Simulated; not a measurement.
# Quasiparticle gap of P (aligned bilayer), part 2 of 2

How far does one-shot GW move the PBE gap of P (aligned bilayer)?

PBE, then G0W0 on it, plane waves, PAW. Known limits of the many-body steps: finite bands, screening cutoff and k mesh; no spin-orbit coupling in G0W0.

So far. Step 3 (The PBE band structure): Over mesh and path the gap is 1.107 eV, from k = (0.100, 0.100, 0.000) to k = (0.350, 0.000, 0.000). The least direct gap found is 1.664 eV, at k = (0.300, 0.000, 0.000). On the 6×6×1 mesh alone the same run gives 1.154 eV, so that mesh misses an edge of PBE: 1.154 − 1.107 = +0.047 eV.

## 4. The quasiparticle correction

G0W0 replaces the xc potential by a self-energy built once from the orbitals of the start. Levels are corrected in the window of bands that the input names, at points of the mesh.

This step: G0W0 on PBE, plane waves, PAW; PAW set soft_1.

input.yaml reads:

```yaml
crystal:
  lattice:
    - [3.27, 0.0, 0.0]
    - [-1.635, 2.8319030704, 0.0]
    - [0.0, 0.0, 34.8]
  atoms:
    - { symbol: P, position: [0.3333333333, 0.6666666667, 0.4525862069] }
    - { symbol: P, position: [0.6666666667, 0.3333333333, 0.416954023] }
    - { symbol: P, position: [0.6666666667, 0.3333333333, 0.583045977] }
    - { symbol: P, position: [0.0, 0.0, 0.5474137931] }
  periodic: [true, true, false]
kpoints:
  mp_grid: { grid: [6, 6, 1] }
hamiltonian:
  xc: pbe
  pseudopotentials: { kind: paw, paw: { folder: soft_1 } }
scf:
  occupations: { method: fixed }
  convergence: { dr2_threshold: 1.0e-10 }
gw:
  n_empty_bands: 298
  ecut_chi: 72.0
  qp_bands: [v2, c2]
  qp_kpoints: band_edges
  screening: { model: contour_deformation }
```

Run with:

```console
$ dft run input.yaml --threads 32 --pin off --max-ram 82944MiB --backend cuda --events-out ev --progress --plain --runs-dir out --devices 1 --max-vram 78GiB
```

Numbers of over 12 decimals in the logs are rounded to 6 here.

The log of the run:

```text
GPUs: using 1 of 1 available (devices: 1).
[...]
GPU FFT provider: cuFFT
GPU libraries: cuBLAS 13.8.1, cuFFT 12.4.0, cuSOLVER 12.3.2
[...]
Crystal: 4 atoms, lattice volume = 322.259 Å³
Basis set: ecut = 420 eV, 6417 PW (Γ)
Bands: 14, of which v1, the nominal top of the filled ones, is band 10 counted from 1 (9 counted from 0)
Symmetry: 12 space group operations
[...]
k-points: 7 of 36
[...]
GPU buffer pool allocated for 138240 grid points (all kernels)
[...]
SCF iter   1: F=—  HF=-3022.729959 eV  |F-HF|=—  |Δ(HF+E_count)|=         —  Δρ=1.90e-2  dr2=8.66e-1  ethr=3.10e-3  ⟨swp⟩=8.0  Hψ=773  notcnv=0  defer=12
[...]
SCF iter  11: F=-3022.530944 eV  HF=-3022.530944 eV  |F-HF|=5.41e-11  |Δ(HF+E_count)|=  5.27e-10  Δρ=1.30e-7  dr2=7.88e-11  ethr=1.00e-12  ⟨swp⟩=11.6  Hψ=899  notcnv=0
SCF 1 converged in 11 iterations: F = -3022.530944 eV  dr2 = 7.88e-11
[...]
NSCF: frozen V_eff on 7 k-points
the band table was solved once the SCF had ended and its energy, with any forces and stress, was formed, with the checks that follow a solve (954 applications of the Hamiltonian). They found nothing against the state; the energy, forces and stress were not computed again (output.eigenvalues in the input reference)
[...]
G₀W₀ screening: q 1/7
[... further progress lines ...]
SCF converged after 11 iterations
Free energy (F): -3022.530944 eV
[...]
Internal energy: -3022.530944 eV  (E = F + TS)
E sigma→0 (E₀):  -3022.530944 eV
Fermi energy:    -5.590435 eV
[...]
--- Band table (eV; the first three rows and the last of 7) ---
  k-point 0: bands = [... 6 lower, -6.2975, -6.2933, -6.2933, -5.7064, -2.3729, -2.3149, -2.3149, -2.2820]
  k-point 1: bands = [... 6 lower, -7.1072, -7.0688, -6.9780, -5.5904, -3.2637, -3.2080, -1.3755, -1.2254]
  k-point 2: bands = [... 6 lower, -8.1146, -8.0669, -6.7973, -6.1809, -4.4360, -3.9762, -2.4349, -1.6048]
  k-point 6: bands = [... 6 lower, -8.0293, -7.9990, -7.9990, -7.8235, -4.0247, -4.0247, -1.3674, -0.6584]
--- G₀W₀: contour deformation, 6 samples at zero and on the imaginary axis and 2 off it, 36 q-points, 298 empty bands' worth ---
  eigenvalues of the whole cell's RPA ε∞ on this k-mesh (on a slab, of 1 + 4πα/V) = 1.2112, 4.2579, 4.2579; static W/v taken at q = 0 is 0.419193
  gw.qp_kpoints: band_edges: 6 of 7 stored k-points solved, in 1 pass; an edge of the gap read off the rows below is read off those points alone
    valence top: of the k-points left out ik 5 came nearest to being solved in a further pass, in band 10 (counted from 1, as in the quasiparticle table): it holds the edge there only if its correction is more favourable than any solved in that band by at least 1.140 eV; those differ by 0.095 eV
    conduction bottom: of the k-points left out ik 5 came nearest to being solved in a further pass, in band 11 (counted from 1, as in the quasiparticle table): it holds the edge there only if its correction is more favourable than any solved in that band by at least 0.872 eV; those differ by 0.303 eV
    ik  band        ε_KS         Σx   Σc(E_QP)       V_xc       Z   E_QP_lin       E_QP  E_QP is
     0     9     -6.2933   -16.7248     1.3777   -15.1030  0.7444    -6.5385    -6.5374  root
     0    10     -5.7064   -14.4842     1.4899   -12.5165  0.7327    -6.1897    -6.1842  root
     0    11     -2.3729    -9.8253    -4.3656   -15.0049  0.7438    -1.5463    -1.5588  root
     0    12     -2.3149    -8.7786    -4.2809   -13.8076  0.7232    -1.5556    -1.5668  root
     1     9     -6.9780   -14.3056     2.0230   -11.7355  0.7077    -7.5379    -7.5249  root
     1    10     -5.5904   -14.8946     1.4286   -13.0216  0.7334    -6.0391    -6.0348  root
     1    11     -3.2637    -8.5606    -3.9210   -13.1538  0.7421    -2.5805    -2.5916  root
     1    12     -3.2080    -8.8433    -3.9481   -13.4759  0.7415    -2.5094    -2.5235  root
     2     9     -6.7973   -15.3848     1.8737   -13.0475  0.7153    -7.2683    -7.2608  root
     2    10     -6.1809   -15.5572     1.4843   -13.6899  0.7263    -6.5678    -6.5639  root
     2    11     -4.4360    -8.1857    -3.5029   -12.2433  0.7551    -3.8754    -3.8812  root
     2    12     -3.9762    -8.2953    -3.5671   -12.4286  0.7504    -3.4022    -3.4100  root
     3     9     -7.9001   -15.2974     2.2165   -12.6199  0.6996    -8.3689    -8.3611  root
     3    10     -7.2201   -15.3436     1.7717   -13.1685  0.7101    -7.6256    -7.6234  root
     3    11     -4.2847    -8.0217    -3.6871   -12.3008  0.7558    -3.6853    -3.6927  root
     3    12     -4.0757    -7.8159    -3.7836   -12.2047  0.7546    -3.4622    -3.4706  root
     4     9     -6.6262   -14.9330     1.8434   -12.5920  0.7123    -7.1284    -7.1237  root
     4    10     -5.7365   -15.6225     1.4674   -13.7526  0.7307    -6.1424    -6.1390  root
     4    11     -2.8783    -8.3429    -3.7621   -12.6783  0.7409    -2.2975    -2.3050  root
     4    12     -2.3572    -8.1551    -3.9441   -12.6941  0.7315    -1.7532    -1.7623  root
     6     9     -7.9990   -16.1077     2.3648   -13.3166  0.7041    -8.4315    -8.4253  root
     6    10     -7.8235   -16.2815     2.3234   -13.5291  0.6914    -8.2541    -8.2525  root
     6    11     -4.0247    -7.3242    -3.4899   -11.3253  0.7489    -3.5081    -3.5135  root
     6    12     -4.0247    -7.3242    -3.4899   -11.3253  0.7489    -3.5081    -3.5135  root
```

Wall time 5.3 s (1 × NVIDIA GB200 (shared by 2 runs) with 32 threads of Arm Neoverse V2, shared host); peak memory 1.5 GiB; 19 s of CPU time.

Numbers from this step:

```
bands summed                                    : 308
plane waves in the screening matrix             : 433
q-points in the mesh                            : 36
G0W0 gap over the corrected points              : 2.154 eV
k of the valence top                            : 0, 0.1667, 0
k of the conduction bottom                      : 0, 0.3333, 0
starting gap on the mesh                        : 1.154 eV
Z at the valence top                            : 0.7334
Z at the conduction bottom                      : 0.7551
least direct G0W0 gap over the corrected points : 2.683 eV
```

Over 6 of 7 irreducible mesh points the G0W0 gap is 2.154 eV, from k = (0.000, 0.167, 0.000) to k = (0.000, 0.333, 0.000). The PBE gap of this run on the mesh is 1.154 eV. The two states that bound the G0W0 gap lie that far apart at the start, so the correction of the gap is 2.154 − 1.154 = +1.000 eV.

Labels follow the order of the start: v1 is the top filled band, c1 the lowest empty one; levels that stay degenerate share a row, the window can cut a multiplet, doubted levels are not marked in this list, bands outside the window were not corrected, and the list may be a part of the corrected levels. Levels before and after the correction, in eV, zero at the valence-band top of each column:

|  | conduction bottom | valence top |
| --- | --- | --- |
| Kohn-Sham | 1.15 | 0.00 |
| G0W0 | 2.15 | 0.00 |

```csv
,level,occupation,energy (eV)
Kohn-Sham,(0 0.167 0) v2,2,-1.388
Kohn-Sham,(0 0.167 0) v1,2,0.000
Kohn-Sham,(0 0.167 0) c1,0,2.327
Kohn-Sham,(0 0.167 0) c2,0,2.382
Kohn-Sham,(0 0.333 0) v2,2,-1.207
Kohn-Sham,(0 0.333 0) v1,2,-0.591
Kohn-Sham,(0 0.333 0) c1,0,1.154
Kohn-Sham,(0 0.333 0) c2,0,1.614
G0W0,(0 0.167 0) v2,2,-1.490
G0W0,(0 0.167 0) v1,2,0.000
G0W0,(0 0.167 0) c1,0,3.443
G0W0,(0 0.167 0) c2,0,3.511
G0W0,(0 0.333 0) v2,2,-1.226
G0W0,(0 0.333 0) v1,2,-0.529
G0W0,(0 0.333 0) c1,0,2.154
G0W0,(0 0.333 0) c2,0,2.625
```

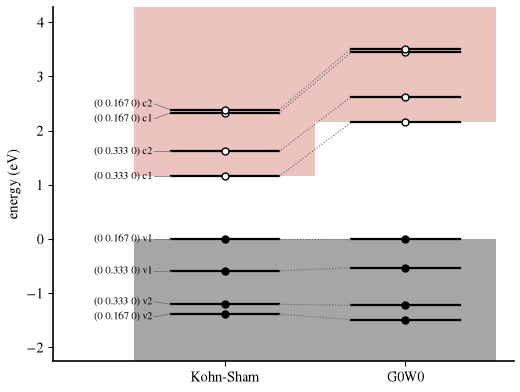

Levels before and after the correction. Shaded: valence and conduction bands. Filled marks are occupied levels, open marks empty ones.

The parts of the quasiparticle energy for the two states that bound the G0W0 gap, in eV on the run's own scale (QP = start + Σx + Σc − Vxc, with Σc at the quasiparticle energy):

```csv
edge,k,band,start,Σx,Σc,Vxc,Z,QP
valence top,"(0.000, 0.167, 0.000)",10,−5.590,−14.895,1.429,−13.022,0.733,−6.035
conduction bottom,"(0.000, 0.333, 0.000)",11,−4.436,−8.186,−3.503,−12.243,0.755,−3.881
```

## 5. The runs together

Each gap is the least one over the points named; times are wall times on shared hosts, not benchmarks. A G0W0 time includes the run's own self-consistent start.

```csv
level,mesh,"files, cutoff","bands summed, screening",points,gap (eV),valence top,conduction bottom,least direct gap (eV),time
PBE,6×6×1,"soft_1 PAW, 420 eV",-,mesh and path,1.107,"(0.100, 0.100, 0.000)","(0.350, 0.000, 0.000)",1.664,2.1 s
G0W0@PBE,6×6×1,"soft_1 PAW, 420 eV","308, 72 eV",6 of 7 irreducible mesh points,2.154,"(0.000, 0.167, 0.000)","(0.000, 0.333, 0.000)",2.683,5.3 s
```

## 6. Outcome

| Quantity | Value |
| --- | --- |
| PBE gap over mesh and path | 1.107 eV, from k = (0.100, 0.100, 0.000) to k = (0.350, 0.000, 0.000) |
| G0W0@PBE gap over 6 of 7 irreducible mesh points | 2.154 eV, from k = (0.000, 0.167, 0.000) to k = (0.000, 0.333, 0.000) |
| GW settings | 6×6×1 mesh, 298 empty bands, screening to 72 eV, PAW set soft_1 files |
| known limits | finite bands, screening cutoff and k mesh; no spin-orbit coupling in G0W0 |

In words: Over 6 of 7 irreducible mesh points the G0W0 gap is 2.154 eV, from k = (0.000, 0.167, 0.000) to k = (0.000, 0.333, 0.000). The PBE gap of this run on the mesh is 1.154 eV. The two states that bound the G0W0 gap lie that far apart at the start, so the correction of the gap is 2.154 − 1.154 = +1.000 eV. The valence state moves by −6.035 − (−5.590) = −0.445 eV and the conduction state by −3.881 − (−4.436) = +0.555 eV, on the run's own scale; how far single levels stand from their limit in bands is not shown. Over mesh and path, PBE puts the valence top at k = (0.100, 0.100, 0.000) and conduction bottom at k = (0.350, 0.000, 0.000), where no G0W0 correction was computed. The G0W0 gap over the whole zone is therefore not known from this run; at its settings it can only be equal to or under the 2.154 eV found, and no correction is carried over from another point. For the start itself the gap is 1.107 eV over mesh and path and 1.154 eV on the mesh of the G0W0 run. No second run with other bands and screening cutoff is shown, so the distance to the basis limit is not known. The G0W0 runs are scalar-relativistic. No pair of G0W0 runs that differ in the mesh alone is shown (6×6×1 is a supercell whose nearest images lie 20 Å apart), so the error from the mesh is not known here. G0W0 is shown with one set of atomic data (soft_1 PAW), so the error from the files is not known here.

[Paths, hosts, dates, memory and timing lines, banners, echoed tables and standing remarks are left out of the program output.]

[Logs are printed without paths, hosts, clocks, repeated set-up lines and the standing remarks that a program may print on its own settings, such as how far it seeks lower states.]

[Runs of the session that timed out or met a known fault of the program may be left out.]

[Cells called generated may have been cut or substituted from an entry of the Crystallography Open Database or the Materials Project.]

[Hosts, paths, dates, database ids (printed as entryN), source tags and the programs' standing remarks are cut or masked in the printed files.]
